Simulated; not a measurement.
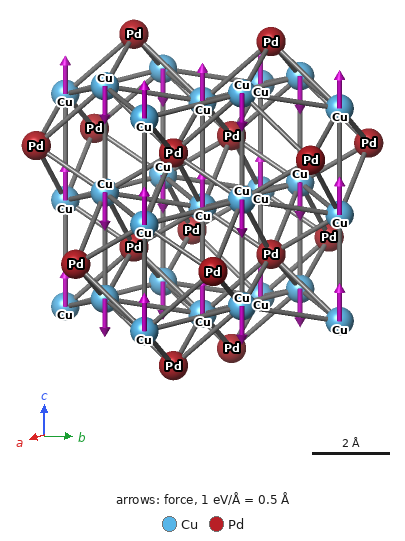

Starting geometry of a crystal of Cu2Pd (built on the tetragonal zirconia_137 type) (coarse preliminary run) with the computed forces as purple arrows. The picture is a ball-and-stick view of the atoms within 5.0 Å of the atom that moves most (axes of the cell of the calculation), seen slightly off an axis.

Case: tetragonal zirconia type (P4_2/nmc, No. 137).

Theory: DFT PBE, scalar-relativistic, plane waves, PAW. (plane-wave cutoff 420 eV; k-point mesh 4 × 4 × 4; occupations gaussian; smearing width 0.1 eV; no spin polarisation; cell and atoms relaxed; force threshold 0.04 eV/Å; at most 70 steps)

Is this structure relaxed? If not, where do the atoms go?

It isn't relaxed: the largest force vector, on Cu atoms, is 2.03 eV/Å. The atoms end up moving mostly along the starting forces (cosine between the two patterns 1.00). Over 7 accepted moves (8 points after the start) the energy falls by 288 meV per atom. The largest force component goes from 2 to 0.00097 eV/Å. The pressure goes from 24.39 to 0.25 GPa. At 1 point the geometry stayed and the basis and grid were re-selected for the new cell (energy shift of 2.5 meV per atom at most each time). The largest moves relative to the cell, 0.26 Å, are those of Cu atoms. Pd stays in place. The volume changes by +13.5 %, with a = b 3.895 → 4.219 Å (+8.3 %), c 5.607 → 5.422 Å (−3.3 %). Among the contacts that change: Cu–Pd 2.255 → 2.507 Å, Cu–Cu 2.804 → 2.983 Å, Cu–Cu 2.803 → 2.711 Å, Cu–Pd 2.562 → 2.507 Å. The space group (tolerance 0.01 Å) goes from P4_2/nmc (No. 137) to I4/mmm (No. 139). Cost: 84 s on 1 thread of Arm Neoverse V1 (shared host), peak memory 0.41 GiB.

Limits of the set-up: the k-point mesh may be coarse for a cell with partly filled bands.
